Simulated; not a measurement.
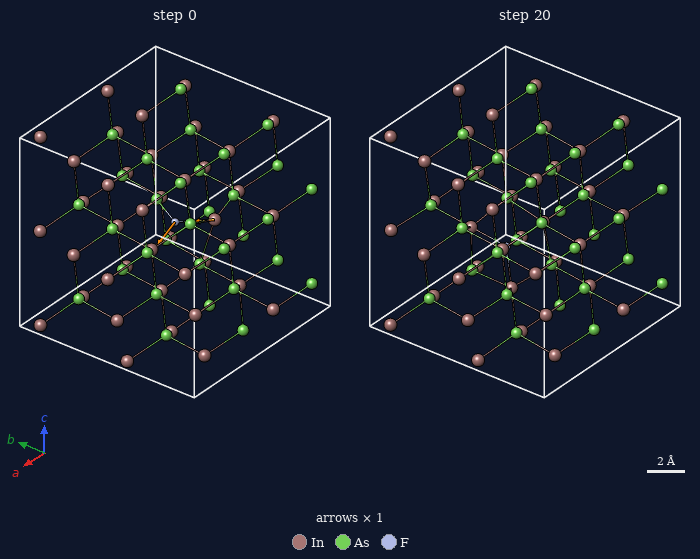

The structure of a defect cell of composition In$_{32}$As$_{32}$F (cell charge −1) before (left) and after (right) a relaxation, at one scale. The orange arrows give the displacements, at their true length.

A ball-and-stick model of the cell of the calculation (origin shifted), seen from a free direction.

All numbers below come from DFT, PBEsol, PAW, plane waves. Set-up: plane-wave cutoff 420 eV; k-point mesh 1 × 1 × 1; mesh shifted by (0.25, 0.25, 0.25); no spin polarisation; atoms relaxed in a fixed cell; force threshold 0.03 eV/Å; at most 80 steps.

Question: Describe what moved and what it gained.

Answer: The largest move is that of the F atom, 1.80 Å along [1 1 −2]. By element the largest moves are F 1.80 Å, In 1.19 Å, As 0.13 Å. The cell stays as it was. Some distances before and after: F–In 3.850 → 2.485 Å, As–F 1.854 → 3.116 Å, As–In 3.570 → 2.633 Å, As–In 1.830 → 2.719 Å. New bonds form: As–In (3.57 → 2.63 Å), F–In (3.19 → 2.41 Å). Bonds break: As–F (1.85 → 3.12 Å). Bond angles that change, for instance: As–In–F 124.8° → 179.7°, In–As–In 129.4° → 100.3°, As–In–As 131.7° → 104.8°. Over 20 geometry steps the energy falls by 9.313 eV per cell of the calculation. The largest force component goes from 22 to 0.011 eV/Å.

Limits of the set-up: the cell is charged, on a uniform background, and energies carry no finite-size correction.

The PBEsol relaxation behind this (65 atoms in its input) took 35 s of wall time on one NVIDIA H100 GPU, with 4 threads of AMD EPYC 7R13. The command was `dft run in.yaml --threads 4 --pin off --max-ram 42750MiB --runs-dir r --events-out ev --progress --plain --backend cuda --devices 0, --max-vram 37GiB`. The host was shared, and the program was a development build.
